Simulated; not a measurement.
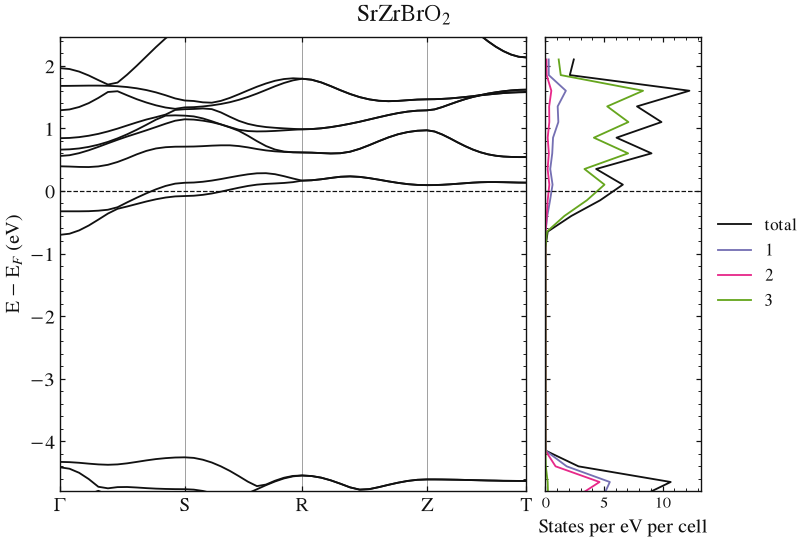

Band structure and density of states. Energies are counted from the Fermi level. The partial curves are projected on Löwdin-orthogonalised atomic shells.

Structure: SrZrBrO2, space group Cmcm, 10 atoms in the cell.

Computed with an electronic-structure code: DFT with PBE, PAW plane waves, no spin polarisation, 7×6×7 k mesh.

Assign each number in the legend. The candidates: Br, O, Zr.

Answer. 1 is O; 2 is Br; 3 is Zr.

Does this material conduct, going by its bands?

Answer. A metal: 2 bands cross the Fermi level along this path.

The structure was built from a prototype or by substitution, so it need not be a known phase. The atoms aren't at rest in this cell (largest force 3.9 eV/Å), so the relaxed material can differ. The cell is at 16 GPa in this functional.

Run time: the run behind this (10 atoms in its input) took 2.6 min on one thread (processor not recorded). The program was a development build.
